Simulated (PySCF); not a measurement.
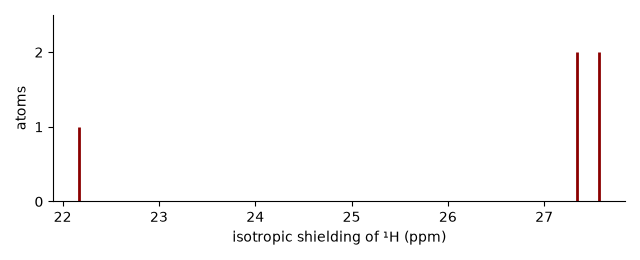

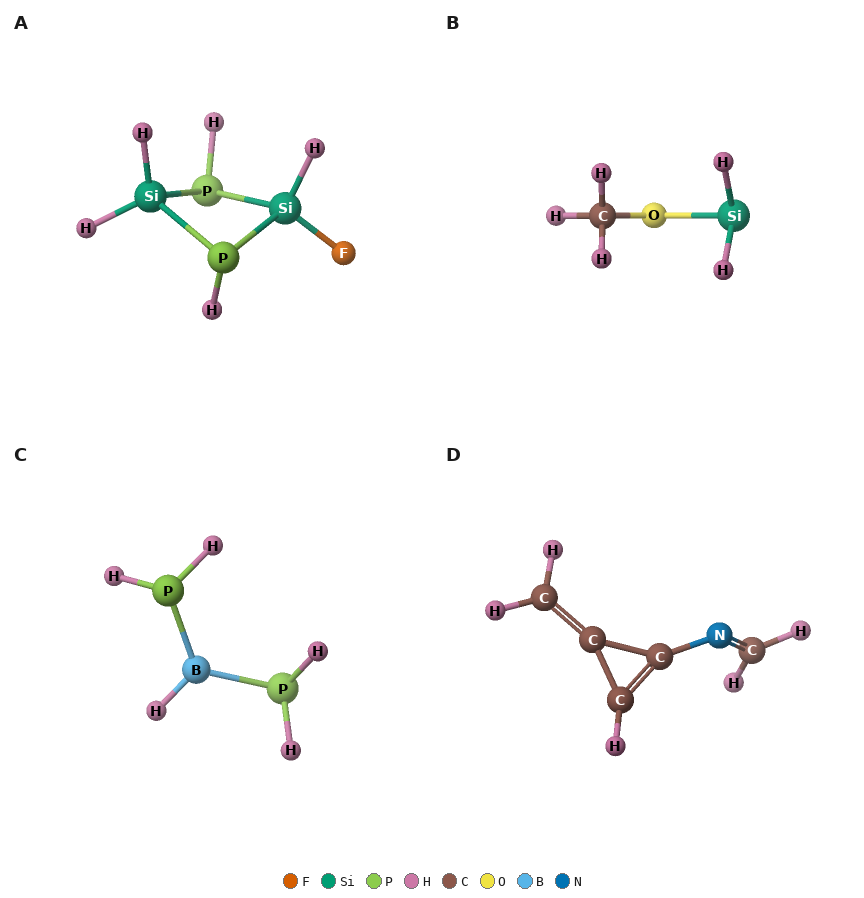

The sticks are computed shieldings of one of the molecules, for one fixed geometry (PBE0-D3(BJ)/def2-SVP) with near-equal lines merged to their mean. Low shielding means a high chemical shift. Method: GIAO KT2/pcSseg-2 NMR shielding, non-relativistic, gas phase (PySCF 2.14.0).

Which molecule gives this pattern?

C, `PBP`. Its 5 H atoms give lines at 22.17, 27.34 (2 atoms), 27.57 (2 atoms) ppm.

Run times: 4 timed runs behind this (KT2/pcSseg-2 NMR shielding; inputs of 8 to 11 atoms) took 14 to 46 s of wall time each, on one thread (processor not recorded).
